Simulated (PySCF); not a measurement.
# MoO2Me2 (C2H6MoO2): electronic structure

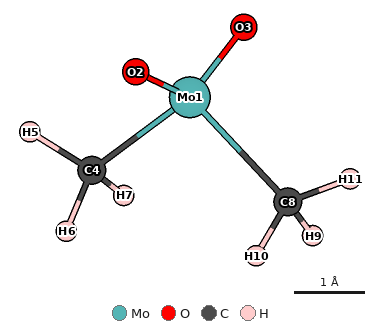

The molecule, with its atoms numbered as below. No frequency check shows the geometry to be a minimum.

Cartesian coordinates (Å):

```
Mo1     -0.0001    0.1863    0.0004
O2       0.0195    0.9061   -1.4686
O3      -0.0175    0.8965    1.4740
C4       1.6670   -1.1432    0.0113
H5       2.6594   -0.6849   -0.0799
H6       1.5812   -1.8464   -0.8380
H7       1.6931   -1.7391    0.9395
C8      -1.6683   -1.1416   -0.0177
H9      -1.5750   -1.8550    0.8224
H10     -1.7031   -1.7262   -0.9528
H11     -2.6593   -0.6835    0.0882
```

## 1. Bonding charge

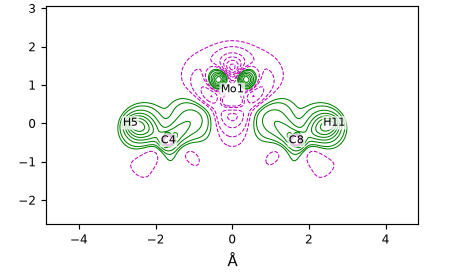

Deformation density (molecule less spherical, spin-averaged free atoms) in the plane of Mo1, C4, H5, C8 and H11; contours at ±0.05 to ±0.8 e/Å³; solid green lines: gain, dashed magenta lines: loss.

Method: B3LYP/def2-SVP; geometry: GFN2-xTB; program: PySCF. Core potentials replace the inner electrons of Mo; spin–orbit coupling isn't included. This is a single-reference result, which may miss multireference character in this system.

Q: How much density has each bond in this plane gained at its critical point, relative to the free atoms?

A: C4–H5 and C8–H11: +0.62 e/Å³ at the bond critical point (bond length 1.10 Å, Mayer order 0.9). Mo1–C8 and Mo1–C4: +0.23 e/Å³ at the bond critical point (bond length 2.13 Å, Mayer order 1.0). In all, 2.6 electrons gather in the regions of gain relative to the promolecule.

## 2. Bond critical points

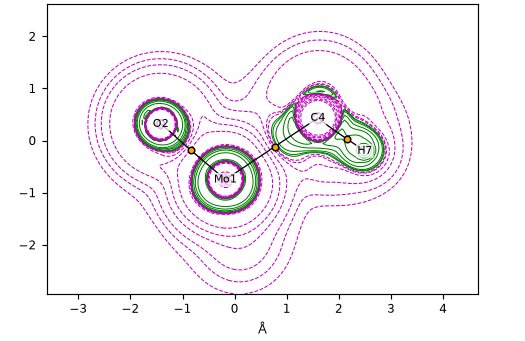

Negative Laplacian of the density (−∇²ρ) in the plane of Mo1, O2, C4 and H7 (solid green lines positive, dashed magenta lines negative, contours at ±0.02 to ±8 a.u.), with bond paths and bond critical points (dots).

Q: At which bond critical points in this plane is charge locally concentrated, and at which depleted?

A: Concentrated (∇²ρ < 0): C4–H7 (−0.91 a.u.). Depleted (∇²ρ > 0): Mo1–O2 (+0.88 a.u., H = −0.268); Mo1–C4 (+0.03 a.u., H = −0.057). A positive Laplacian with negative H is typical of metal–ligand bonds.

Q: Where along C4–H7 does the critical point lie?

A: 0.69 Å from C4 and 0.41 Å from H7.

## 3. Local ionisation energy

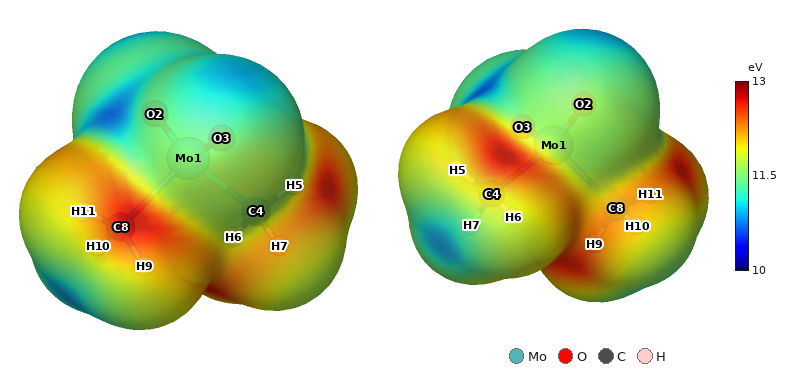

Average local ionisation energy on the surface of electron density 0.001 a.u. (back view left, front view right).

Q: Where are the most loosely bound electrons on this surface?

A: The lowest value is 10.6 eV, off the Mo1–O2 bond (2.2 to 2.4 Å from its atoms), and at like points elsewhere. Further minima include 10.8 eV, near H9 (1.76 Å), H11 (1.85 Å), H10 (1.90 Å) and C8 (1.94 Å), and at like points elsewhere; 10.9 eV, 1.8 Å from O3, and at like points elsewhere. For comparison, the highest occupied orbital lies at −8.6 eV.

Q: What volume does the surface enclose, and what is the dipole moment?

A: About 125 Å³; the dipole moment is 2.5 D.

## 4. In an electric field

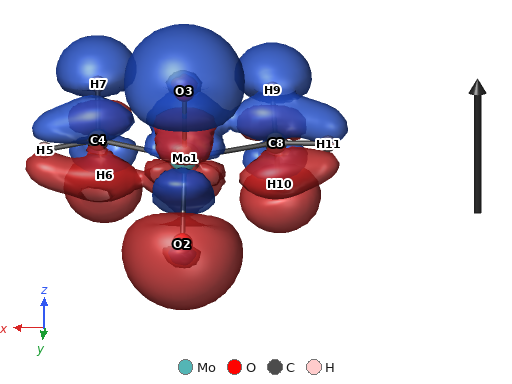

Change of the electron density in a uniform field of 0.51 V/Å along +z (arrow), surfaces at ±0.003 e/Å³ (red: gain, blue: loss).

Computed with PySCF, PBE/def2-SVP, geometry: GFN2-xTB. Core potentials replace the inner electrons of Mo; spin–orbit coupling isn't included. This is a single-reference result, which may miss multireference character in this system. A basis without diffuse functions makes polarisabilities too small.

Q: What dipole is induced, and what polarisability does it imply?

A: The induced dipole is 1.51 D (along the field); α along this axis, from the fields in both directions, is 59 bohr³ (8.8 Å³).

Q: Which atoms gain and lose the most charge?

A: Electrons gather most on O2 (Hirshfeld charge changes by −0.042 e) and leave O3 most (+0.043 e); 0.135 electrons are displaced in all.

The PySCF runs shown took 17 s and 54 s on 1 thread of Arm Neoverse V2, with other jobs on the host.
